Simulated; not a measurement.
# Li wire along [111], 5 atoms a period: bands by functional and under strain

Aim: is the Li wire along [111], 5 atoms a period a metal or a semiconductor?

Main program and level: unnamed code; DFT PBE, plane waves, PAW; relaxation of a wire's period, in the first sound run; inputs show where later runs differ.

## Step 1: The structure

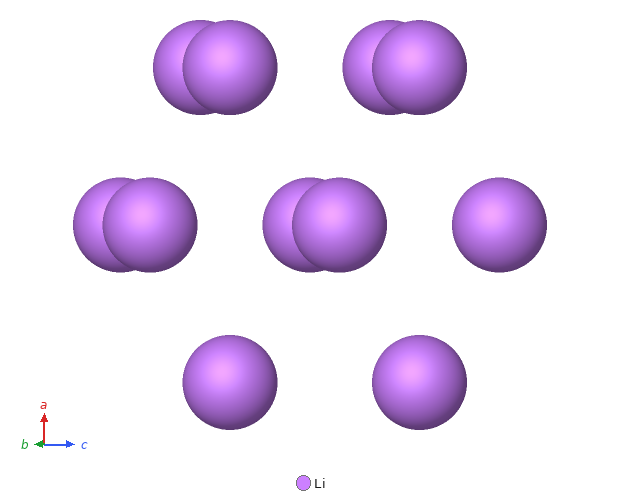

Start, viewed from the side, with the c axis across the page; lithium purple. 1×1×2 cells are drawn. Some periodic images of atoms are drawn too.

The cell holds 5 atoms: 5 Li. Its edges and angles: a = 11.665 Å, b = 11.013 Å, c = 2.979 Å, α = 90.0°, β = 90.0°, γ = 90.0°. Vacuum lies along a and b. The structure's axis is c.

## Step 2: The relaxed wire

Band widths follow the bond lengths, so the wire is relaxed first. The atoms and the third cell vector are free; the box across stays fixed as vacuum. A Fermi-Dirac smearing is set since the result may be a metal. The pressure printed is a third of the stress's trace over the whole box, vacuum included; only the stress along the axis is relaxed.

File input.yaml:

```yaml
crystal:
  lattice:
    - [11.665, 0.0, 0.0]
    - [0.0, 11.013, 0.0]
    - [0.0, 0.0, 2.979127389]
  atoms:
    - { symbol: Li, position: [0.499995485, 0.43624572, 0.0] }
    - { symbol: Li, position: [0.499995485, 0.691285059, 0.333333333] }
    - { symbol: Li, position: [0.708520759, 0.308726051, 0.333333333] }
    - { symbol: Li, position: [0.29147021, 0.56376539, 0.666666667] }
    - { symbol: Li, position: [0.708520759, 0.56376539, 0.666666667] }
kpoints:
  mp_grid: { grid: [1, 1, 27] }
scf:
  occupations: { method: fermi_dirac, width: 0.05 }
hamiltonian:
  xc: pbe
relax:
  cell: { fix: [a, b, alpha, beta, gamma] }
  max_steps: 60
```

Command:

```sh
$ dft run input.yaml --threads 8 --pin off --max-ram 16384MiB --backend cpu --events-out ev --progress --plain --runs-dir out
```

Numbers of over 12 decimals in the logs are rounded to 6 here.

The log of the run:

```text
Engine: dft, x86_64-unknown-linux-gnu
Pseudopotentials: kind: paw
Pseudopotential: Li, paw, valence charge 3, recommended cutoff 420 eV (normal), Li.paw
Functional definition: PBE
  parameter kappa = 0.804
  parameter beta = 0.066725
  exchange = pbe_x(kappa = kappa, mu = beta*pi^2/3)
  correlation = pbe_c(beta = beta)
Crystal: 5 atoms, lattice volume = 382.719 Å³
Basis set: ecut = 420 eV, 7415 PW (Γ), exchange–correlation on 160×150×40 points (8 copies of the dense FFT grid, shifted against one another)
Bands: 13, of which v1, the nominal top of the filled ones, is band 8 counted from 1 (7 counted from 0)
Symmetry: 1 space group operations
Space group: P1 (ITA 1), of the structure as read, at distance tolerance 7.3e-5 Å
k-points: 14 of 27 (time reversal used)
Non-local potential: Li, projectors of the file, l = 0: 3, l = 1: 2, l = 2: 1
PAW form: soft (Blöchl's): semilocal exchange-correlation on the pseudo side does not see the compensation charge
PAW one-centre angular grid: Li, 110 points (default); XC on 64 Gauss nodes
Initial density: superposition of atomic densities (neutral atoms: chi_scale 0, normalization atom), corrected by the library's trained network
Initial wavefunctions: pseudopotential atomic-orbital guess
Functional: x = pbe(κ = 0.804, μ = 0.219515), c = pbe(β = 0.066725)
SCF iter   1: F=—  HF=-1021.128810 eV  |F-HF|=—  |Δ(HF+E_count)|=         —  Δρ=1.15e-3  dr2=5.12e-2  ethr=1.77e-3  ⟨swp⟩=7.4  Hψ=1342  notcnv=0
preconditioner: auto → LDOS  [metal: Δε(μ)=0.046 eV  Ē_g=2.688 eV  σ=0.050 eV  W_gap=0.22  n_scr=24 (ndim 8)  ℏωp=4.2 eV  f_vac=0.437  D(μ)=3.27/eV (n_scr^D=16)  β→1.0]
SCF iter   2: F=—  HF=-1021.123878 eV  |F-HF|=—  |Δ(HF+E_count)|=   4.93e-3  Δρ=4.35e-4  dr2=2.65e-3  ethr=3.42e-4  ⟨swp⟩=2.0  Hψ=362  notcnv=0
SCF iter   3: F=—  HF=-1021.125576 eV  |F-HF|=—  |Δ(HF+E_count)|=   1.70e-3  Δρ=1.46e-4  dr2=6.26e-4  ethr=1.76e-5  ⟨swp⟩=2.0  Hψ=273  notcnv=0
SCF iter   4: F=—  HF=-1021.125835 eV  |F-HF|=—  |Δ(HF+E_count)|=   2.59e-4  Δρ=4.27e-5  dr2=3.50e-5  ethr=4.17e-6  ⟨swp⟩=1.9  Hψ=221  notcnv=0
SCF iter   5: F=—  HF=-1021.125841 eV  |F-HF|=—  |Δ(HF+E_count)|=   6.13e-6  Δρ=1.26e-5  dr2=3.66e-6  ethr=2.33e-7  ⟨swp⟩=2.0  Hψ=229  notcnv=0
SCF iter   6: F=—  HF=-1021.125843 eV  |F-HF|=—  |Δ(HF+E_count)|=   1.67e-6  Δρ=4.41e-6  dr2=3.69e-7  ethr=2.44e-8  ⟨swp⟩=1.9  Hψ=211  notcnv=0
SCF iter   7: F=-1021.125844 eV  HF=-1021.125844 eV  |F-HF|=1.52e-8  |Δ(HF+E_count)|=   3.50e-7  Δρ=1.26e-6  dr2=3.20e-8  ethr=6.67e-10  ⟨swp⟩=4.2  Hψ=505  notcnv=0
SCF 1 converged in 7 iterations: F = -1021.125844 eV  dr2 = 3.20e-8
  greatest PAW one-centre occupation: 1.000 electrons in one spin orbital (limit 2), on the Li atom at site 3 (counted from 0), in its partial waves of l = 0
relax step   1: F+E_penalty+E_count = -1021.12584352 eV  Δ(F+E_penalty+E_count) = +0.000e0 eV  max|allowed force component| = 2.225e-1 eV/Å  Δτ_max = 0.0000 Å  P = -0.143 GPa  Ω = 382.719 Å³  fix = [a, b, alpha, beta, gamma]  reactions: a -0.309, b -0.315 GPa; alpha +0.032, beta -0.056, gamma +0.020 GPa/rad  (7 SCF iters, dr2 threshold 1.00e-7 eV, accepted)
Crystal: 5 atoms, lattice volume = 386.357 Å³
Basis set: ecut = 420 eV, 7493 PW (Γ), exchange–correlation on 160×150×40 points (8 copies of the dense FFT grid, shifted against one another)
Initial density: handed on by an earlier stage of this run
Initial wavefunctions: those handed on with the density
iter 1 solved again at ethr=9.35e-4 eV; its pass at ethr=3.10e-3 eV (dr2=1.40e-1 eV) is discarded
SCF iter   1: F=—  HF=-1021.218795 eV  |F-HF|=—  |Δ(HF+E_count)|=         —  Δρ=2.23e-3  dr2=1.42e-1  ethr=9.35e-4  ⟨swp⟩=1.0  Hψ=1408  notcnv=0
preconditioner: auto → LDOS  [metal: Δε(μ)=0.061 eV  Ē_g=2.813 eV  σ=0.050 eV  W_gap=0.29  n_scr=24 (ndim 8)  ℏωp=4.2 eV  f_vac=0.457  D(μ)=2.68/eV (n_scr^D=10)  β→1.0]
SCF iter   2: F=—  HF=-1021.189994 eV  |F-HF|=—  |Δ(HF+E_count)|=   2.88e-2  Δρ=8.44e-4  dr2=7.02e-3  ethr=9.35e-4  ⟨swp⟩=2.1  Hψ=284  notcnv=0
SCF iter   3: F=—  HF=-1021.193455 eV  |F-HF|=—  |Δ(HF+E_count)|=   3.46e-3  Δρ=1.81e-4  dr2=6.74e-4  ethr=4.68e-5  ⟨swp⟩=2.1  Hψ=294  notcnv=0
SCF iter   4: F=—  HF=-1021.193524 eV  |F-HF|=—  |Δ(HF+E_count)|=   6.84e-5  Δρ=4.21e-5  dr2=2.07e-5  ethr=4.50e-6  ⟨swp⟩=1.6  Hψ=197  notcnv=0
SCF iter   5: F=—  HF=-1021.193508 eV  |F-HF|=—  |Δ(HF+E_count)|=   1.51e-5  Δρ=9.83e-6  dr2=1.26e-6  ethr=1.38e-7  ⟨swp⟩=2.0  Hψ=224  notcnv=0
SCF iter   6: F=-1021.193510 eV  HF=-1021.193510 eV  |F-HF|=4.75e-8  |Δ(HF+E_count)|=   1.31e-6  Δρ=2.47e-6  dr2=9.76e-8  ethr=3.33e-9  ⟨swp⟩=4.3  Hψ=501  notcnv=0
SCF 2 converged in 6 iterations: F = -1021.193510 eV  dr2 = 9.76e-8
relax step   2: F+E_penalty+E_count = -1021.19350975 eV  Δ(F+E_penalty+E_count) = -6.767e-2 eV  max|allowed force component| = 5.638e-2 eV/Å  Δτ_max = 0.1921 Å  P = +0.030 GPa  Ω = 386.357 Å³  energy of the carried Pulay correction = -5.955e-6 eV  fix = [a, b, alpha, beta, gamma]  reactions: a -0.118, b +0.038 GPa; alpha -0.007, beta -0.035, gamma -0.008 GPa/rad  (6 SCF iters, dr2 threshold 5.00e-7 eV, accepted)
Crystal: 5 atoms, lattice volume = 389.928 Å³
Basis set: ecut = 420 eV, 7581 PW (Γ), exchange–correlation on 160×150×40 points (8 copies of the dense FFT grid, shifted against one another)
iter 1 solved again at ethr=1.56e-4 eV; its pass at ethr=3.10e-3 eV (dr2=2.34e-2 eV) is discarded
SCF iter   1: F=—  HF=-1021.213814 eV  |F-HF|=—  |Δ(HF+E_count)|=         —  Δρ=1.19e-3  dr2=2.46e-2  ethr=1.56e-4  ⟨swp⟩=1.0  Hψ=1390  notcnv=0
preconditioner: auto → LDOS  [metal: Δε(μ)=0.073 eV  Ē_g=2.769 eV  σ=0.050 eV  W_gap=0.35  n_scr=24 (ndim 8)  ℏωp=4.2 eV  f_vac=0.461  D(μ)=2.70/eV (n_scr^D=10)  β→1.0]
SCF iter   2: F=—  HF=-1021.210969 eV  |F-HF|=—  |Δ(HF+E_count)|=   2.85e-3  Δρ=3.69e-4  dr2=1.66e-3  ethr=1.56e-4  ⟨swp⟩=2.1  Hψ=271  notcnv=0
SCF iter   3: F=—  HF=-1021.211605 eV  |F-HF|=—  |Δ(HF+E_count)|=   6.36e-4  Δρ=1.05e-4  dr2=1.53e-4  ethr=1.11e-5  ⟨swp⟩=2.0  Hψ=292  notcnv=0
SCF iter   4: F=—  HF=-1021.211680 eV  |F-HF|=—  |Δ(HF+E_count)|=   7.55e-5  Δρ=3.22e-5  dr2=1.38e-5  ethr=1.02e-6  ⟨swp⟩=1.8  Hψ=210  notcnv=0
SCF iter   5: F=—  HF=-1021.211689 eV  |F-HF|=—  |Δ(HF+E_count)|=   9.08e-6  Δρ=6.06e-6  dr2=5.45e-7  ethr=9.18e-8  ⟨swp⟩=1.8  Hψ=214  notcnv=0
SCF iter   6: F=-1021.211690 eV  HF=-1021.211690 eV  |F-HF|=1.02e-8  |Δ(HF+E_count)|=   5.02e-7  Δρ=1.37e-6  dr2=3.26e-8  ethr=1.32e-9  ⟨swp⟩=4.3  Hψ=502  notcnv=0
SCF 3 converged in 6 iterations: F = -1021.211690 eV  dr2 = 3.26e-8
[...]
relax step   9: F+E_penalty+E_count = -1021.26125386 eV  Δ(F+E_penalty+E_count) = -2.492e-3 eV  max|allowed force component| = 5.014e-2 eV/Å  Δτ_max = 0.1919 Å  P = -0.064 GPa  Ω = 394.744 Å³  energy of the carried Pulay correction = -1.947e-5 eV  fix = [a, b, alpha, beta, gamma]  reactions: a -0.284, b +0.121 GPa; alpha -0.014, beta +0.017, gamma +0.028 GPa/rad  (6 SCF iters, dr2 threshold 4.37e-8 eV, accepted)
relax step  10: F+E_penalty+E_count = -1021.26583584 eV  Δ(F+E_penalty+E_count) = -4.582e-3 eV  max|allowed force component| = 3.300e-2 eV/Å  Δτ_max = 0.1924 Å  P = -0.114 GPa  Ω = 393.064 Å³  energy of the carried Pulay correction = -1.678e-5 eV  fix = [a, b, alpha, beta, gamma]  reactions: a -0.342, b +0.008 GPa; alpha -0.013, beta -0.002, gamma -0.011 GPa/rad  (6 SCF iters, dr2 threshold 1.57e-7 eV, accepted)
relax step  11: F+E_penalty+E_count = -1021.26406850 eV  Δ(F+E_penalty+E_count) = +1.767e-3 eV  max|allowed force component| = 6.091e-2 eV/Å  Δτ_max = 0.0879 Å  P = -0.049 GPa  Ω = 393.010 Å³  energy of the carried Pulay correction = -1.670e-5 eV  fix = [a, b, alpha, beta, gamma]  (6 SCF iters, dr2 threshold 6.81e-8 eV, rejected (line search))
relax step  12: F+E_penalty+E_count = -1021.26691763 eV  Δ(F+E_penalty+E_count) = -1.082e-3 eV  max|allowed force component| = 8.441e-3 eV/Å  Δτ_max = 0.0385 Å  P = -0.091 GPa  Ω = 393.250 Å³  energy of the carried Pulay correction = -1.708e-5 eV  fix = [a, b, alpha, beta, gamma]  reactions: a -0.329, b +0.061 GPa; alpha +0.002, beta -0.000, gamma +0.006 GPa/rad  (9 SCF iters, accepted)
relax step  13: F+E_penalty+E_count = -1021.26709238 eV  Δ(F+E_penalty+E_count) = -1.747e-4 eV  max|allowed force component| = 3.107e-3 eV/Å  Δτ_max = 0.0168 Å  P = -0.087 GPa  Ω = 393.075 Å³  energy of the carried Pulay correction = -1.680e-5 eV  fix = [a, b, alpha, beta, gamma]  reactions: a -0.316, b +0.054 GPa; alpha -0.001, beta -0.001, gamma -0.001 GPa/rad  (7 SCF iters, accepted)
relax step  14: F+E_penalty+E_count = -1021.26714861 eV  Δ(F+E_penalty+E_count) = -5.623e-5 eV  max|allowed force component| = 2.631e-3 eV/Å  Δτ_max = 0.0121 Å  P = -0.085 GPa  Ω = 392.993 Å³  energy of the carried Pulay correction = -1.667e-5 eV  fix = [a, b, alpha, beta, gamma]  reactions: a -0.310, b +0.053 GPa; alpha -0.002, beta -0.000, gamma -0.002 GPa/rad  (6 SCF iters, accepted)
relax step  15: F+E_penalty+E_count = -1021.26721785 eV  Δ(F+E_penalty+E_count) = -6.924e-5 eV  max|allowed force component| = 2.557e-3 eV/Å  Δτ_max = 0.0281 Å  P = -0.082 GPa  Ω = 392.926 Å³  energy of the carried Pulay correction = -1.656e-5 eV  fix = [a, b, alpha, beta, gamma]  reactions: a -0.304, b +0.052 GPa; alpha -0.001, beta +0.001, gamma -0.002 GPa/rad  (7 SCF iters, accepted)
Basis set: ecut = 420 eV, 7629 PW (Γ), exchange–correlation on 160×150×48 points (8 copies of the dense FFT grid, shifted against one another)
Initial wavefunctions: pseudopotential atomic-orbital guess (no wavefunctions were taken with the density)
iter 1 solved again at ethr=5.74e-6 eV; its pass at ethr=3.10e-3 eV (dr2=8.61e-4 eV) is discarded
SCF iter   1: F=—  HF=-1021.265660 eV  |F-HF|=—  |Δ(HF+E_count)|=         —  Δρ=4.83e-5  dr2=1.91e-6  ethr=5.74e-6  ⟨swp⟩=2.2  Hψ=1701  notcnv=0
eigensolver tolerance schedule: the retry pair's looser diagonalisation over-reported the residual by 450.35 of it (diagonalisation noise at 5.07 of the residual, at the tolerance the schedule requests for it); recorded, not acted on — ethr = c·dr2/N_el stays at c = 1.0e-1
preconditioner: auto → LDOS  [metal: Δε(μ)=0.049 eV  Ē_g=2.726 eV  σ=0.050 eV  W_gap=0.24  n_scr=24 (ndim 8)  ℏωp=4.2 eV  f_vac=0.433  D(μ)=3.02/eV (n_scr^D=12)  β→1.0]
SCF iter   2: F=—  HF=-1021.267229 eV  |F-HF|=—  |Δ(HF+E_count)|=   1.57e-3  Δρ=4.52e-6  dr2=1.05e-6  ethr=1.27e-8  ⟨swp⟩=4.3  Hψ=362  notcnv=0
SCF iter   3: F=—  HF=-1021.267214 eV  |F-HF|=—  |Δ(HF+E_count)|=   1.51e-5  Δρ=4.57e-6  dr2=2.40e-7  ethr=6.99e-9  ⟨swp⟩=2.4  Hψ=228  notcnv=0
SCF iter   4: F=—  HF=-1021.267224 eV  |F-HF|=—  |Δ(HF+E_count)|=   1.05e-5  Δρ=1.43e-6  dr2=5.67e-8  ethr=1.60e-9  ⟨swp⟩=2.5  Hψ=237  notcnv=0
SCF iter   5: F=—  HF=-1021.267229 eV  |F-HF|=—  |Δ(HF+E_count)|=   4.90e-6  Δρ=2.83e-7  dr2=2.57e-9  ethr=3.78e-10  ⟨swp⟩=2.0  Hψ=222  notcnv=0
SCF iter   6: F=—  HF=-1021.267229 eV  |F-HF|=—  |Δ(HF+E_count)|=   4.64e-8  Δρ=1.20e-7  dr2=6.71e-10  ethr=1.71e-11  ⟨swp⟩=1.8  Hψ=219  notcnv=0
SCF iter   7: F=-1021.267229 eV  HF=-1021.267229 eV  |F-HF|=2.01e-11  |Δ(HF+E_count)|=  2.89e-10  Δρ=3.22e-8  dr2=3.50e-11  ethr=1.00e-12  ⟨swp⟩=3.6  Hψ=596  notcnv=0
SCF 16 converged in 7 iterations: F = -1021.267229 eV  dr2 = 3.50e-11
relax step  16: F+E_penalty+E_count = -1021.26722927 eV  Δ(F+E_penalty+E_count) = -1.142e-5 eV  max|allowed force component| = 2.555e-3 eV/Å  Δτ_max = 0.0000 Å  P = -0.082 GPa  Ω = 392.926 Å³  fix = [a, b, alpha, beta, gamma]  reactions: a -0.304, b +0.052 GPa; alpha -0.001, beta +0.001, gamma -0.002 GPa/rad  stress off target by 5.11e-3 GPa on what of the cell is left free  SCF on the basis re-selected at this cell (its energy is not comparable with the rows above)  (7 SCF iters)
basis re-selected at this cell: Δ(F+E_penalty+E_count) = -1.142e-5 eV, ΔP = -0.000 GPa vs the last step (what re-selecting the basis moved, of the pressure what is left beyond the Pulay correction that the steps carried, after the strain that the cell walked since its last selection, with what the two solves' SCF thresholds leave and, on support functions, any second-order correction that the steps lacked; it is no measure of the basis error at this ecutwfc). The dense FFT grid was sized anew with the basis: this SCF ran on 80×75×24 points, the steps before it on 80×75×20, so part of this shift can come from that change (see relax.cell in the input reference). [rest of the remark cut]
SCF converged after 7 iterations
Free energy (F): -1021.267229 eV
Harris-Foulkes:  -1021.267229 eV  (|F-HF|=2.01e-11)
Internal energy: -1021.243083 eV  (E = F + TS)
E sigma→0 (E₀):  -1021.255156 eV
Entropy (-TS):   -0.024146 eV (-4.829 meV/atom)
Fermi energy:    -1.829662 eV
--- Per-component energies (eV) ---
  E_band       = -504.938454
  E_kinetic    = 103.260530
  E_local      = -1405.246907  (includes V_loc(G=0)·N_el)
  E_nonlocal   = -166.355892
  E_hartree    = 543.796570
  E_xc         = -47.629673
  E_vxc        = -61.219065  (∫ρ·V_xc dr)
  E_paw        = -104.934949  (= ΣΔE_a)
  E_vpaw       = -62.970321  (= ΣTr[D̂ρ^β])
  E_aug_tail   = 0.000058  (compensation charges beyond the density's cutoff)
  E_ewald      = 55.867178
  E_smearing   = -0.024146  (= −TS)
  E_closure    = 0.000000  (closes the sum)
  Σ components = -1021.267229   (vs F -1021.267229, Δ=0.00e0)
--- Forces (eV/Å), atoms counted from 1 ---
  atom   1  Li    -0.00151719    -0.00016811    -0.00101471
  atom   2  Li    -0.00070712    -0.00006219     0.00033393
  atom   3  Li     0.00131941     0.00049845    -0.00040627
  atom   4  Li    -0.00165069    -0.00005461     0.00044257
  atom   5  Li     0.00255544    -0.00022951     0.00064454
  max |Σ_I F_I| component: 1.60e-5 eV/Å
--- Stress (GPa, compression-positive) ---
       -0.304081       0.002360      -0.000561
        0.002360       0.052159       0.000951
       -0.000561       0.000951       0.005108
  P = ⅓ Tr σ = -0.0823 GPa (-0.823 kbar)
--- Relaxed structure (15 steps of the walk, 14 accepted, 1 SCFs on fresh bases) ---
  F+E_penalty+E_count = -1021.26722927 eV   max|allowed force component| = 2.555e-3 eV/Å   (the final SCF, on the basis selected at the relaxed cell)
  cell:  # Å, volume = 392.9257 Å³
    - [11.665, 0, 0]
    - [0, 11.013, 0]
    - [0, 0, 3.058582]
  atoms:
    - { symbol: Li, position: [0.541111, 0.423479, -0.192190] }
    - { symbol: Li, position: [0.438696, 0.624324, 0.299403] }
    - { symbol: Li, position: [0.776114, 0.431052, 0.302004] }
    - { symbol: Li, position: [0.285753, 0.450633, 0.793149] }
    - { symbol: Li, position: [0.666829, 0.634300, 0.797632] }
```

Run time: 14 s. Hardware: 8 threads of AMD EPYC 9R14 (Zen 4), shared host; peak memory 0.68 GiB.

Step by step:

```tsv
step	energy less that of the first step (eV)	largest force component (eV/Å)	pressure (GPa)	volume (Å³)
1	0.0000	0.2225	-0.14	382.72
2	-0.0677	0.0564	0.03	386.36
3	-0.0858	0.0438	0.06	389.93
4	-0.0999	0.0215	0.01	393.30
5	-0.1109	0.0334	-0.06	395.37
6	-0.1199	0.0302	-0.10	396.64
7	-0.1258	0.0268	-0.12	397.07
8	-0.1329	0.0264	-0.12	396.24
9	-0.1354	0.0501	-0.06	394.74
10	-0.1400	0.0330	-0.11	393.06
11	-0.1382	0.0609	-0.05	393.01
12	-0.1411	0.0084	-0.09	393.25
13	-0.1412	0.0031	-0.09	393.07
14	-0.1413	0.0026	-0.08	392.99
15	-0.1414	0.0026	-0.08	392.93
16*	-0.1414	0.0026	-0.08	392.93
```

Relaxation steps marked * repeat the geometry before them on a plane-wave basis chosen anew for their cell, so energy and pressure can jump there. Relaxation step 11 was tried and not accepted.

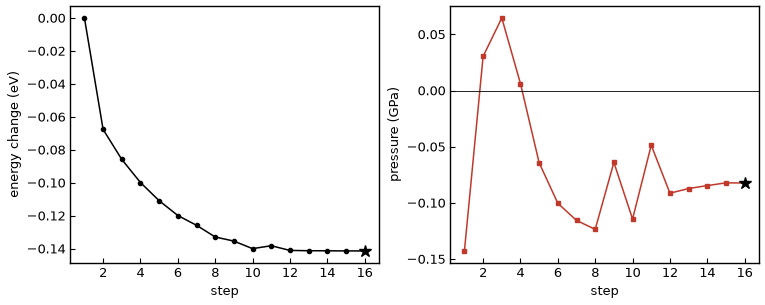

Energy and pressure along the relaxation. Stars mark steps on a basis chosen anew.

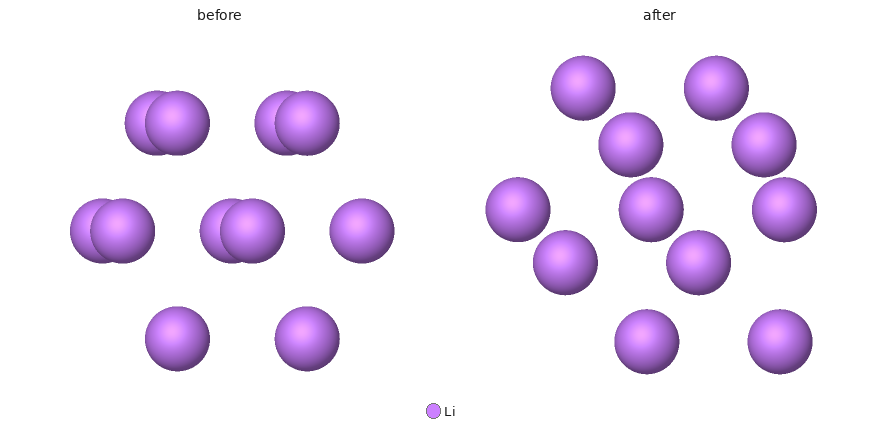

Before and after, at one scale.

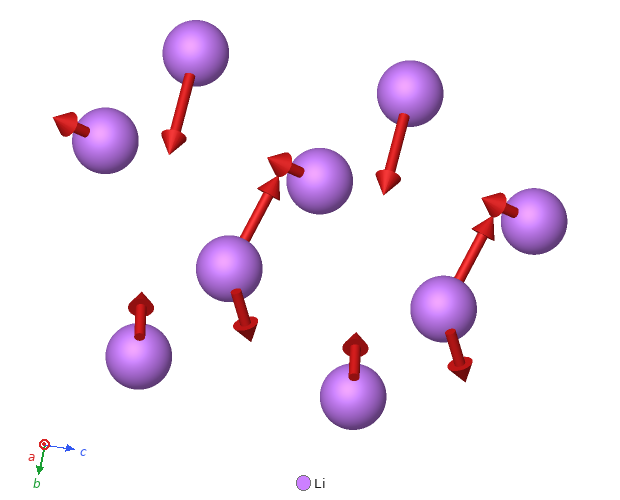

Displacements in the relaxation, scaled, measured against the changing cell; the longest in the cell stands for 1.56 Å. 1×1×2 cells are drawn. Some periodic images of atoms are drawn too.

```tsv
cell as run	before	after	change
c (Å)	2.979	3.059	+2.7 %
```

The atoms that moved most (Å, along periodic axes as changes of fractional coordinates times the final cell, across vacuum about the mean position):

```tsv
atom	dx	dy	dz	length
Li3	0.788	1.347	-0.096	1.564
Li4	-0.067	-1.246	0.387	1.306
Li2	-0.715	-0.737	-0.104	1.032
Li5	-0.486	0.777	0.401	1.000
Li1	0.480	-0.141	-0.588	0.772
```

The relaxed structure:

```xyz
5
Lattice="11.6650 0.0000 0.0000 0.0000 11.0130 0.0000 0.0000 0.0000 3.0586" Properties=species:S:1:pos:R:3
Li    6.3121    4.6638   -0.5878
Li    5.1174    6.8757    0.9157
Li    9.0534    4.7472    0.9237
Li    3.3333    4.9628    2.4259
Li    7.7786    6.9855    2.4396
```

Numbers from this step:

```yaml
energy_at_zero_smearing: -1021.2552 eV
cell_length_along_the_wire: 3.059 Å
```

The cell's length comes to 3.059 Å with spin left out.

(Part 1 of 3 ends here.)

[Logs are printed without paths, hosts, clocks, repeated set-up lines and the standing remarks that a program may print on its own settings, such as how far it seeks lower states.]

[Hosts, paths, dates, database ids (printed as entryN), source tags and the programs' standing remarks are cut or masked in the printed files.]
